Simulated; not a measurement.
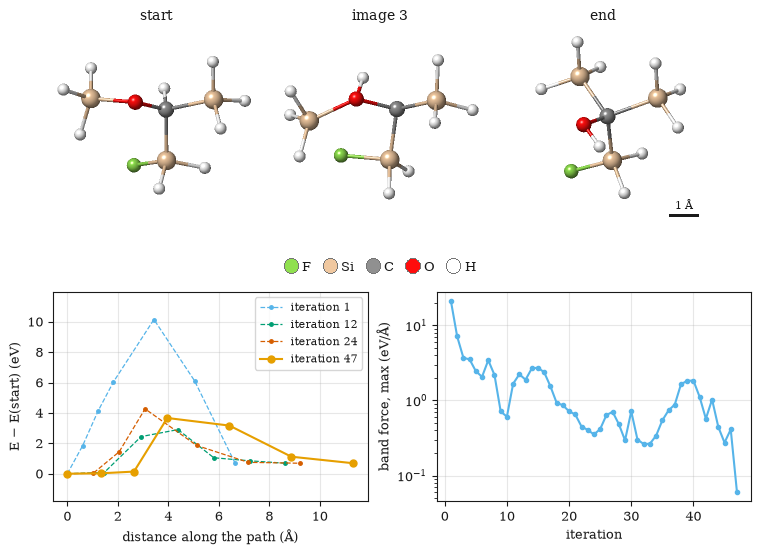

A search for the minimum-energy path of CH9FOSi3 by the nudged elastic band. Images are numbered from 0 (start) to 6 (end). The plot follows the band through its iterations. Style: ball-and-stick. Shown at a tilt.

Theory: UKS PBE-D4/STO-3G. Settings: 5 movable images; climbing image; force threshold 0.03 eV/Å; iteration limit 47; starting path through a guess of the saddle point.

### How did the profile develop, and is the result final?

The result isn't final. The band hadn't converged when the run stopped after 47 iterations. The largest component of the band force went from 21 to 0.06 eV/Å. The barrier read from it is provisional, though the highest image hardly moved in the last two iterations. The first iteration put the highest image at 10.15 eV. Forward barrier 3.67 eV, backward barrier 2.98 eV, with image 3 at the top; the reaction energy is +0.69 eV.

Limits of the set-up: STO-3G is a minimal basis, so the numbers are rough.

The run took 17 min on 1 thread of Intel(R) Xeon(R) Platinum 8488C (Sapphire Rapids) (shared host), peak memory 0.16 GiB.
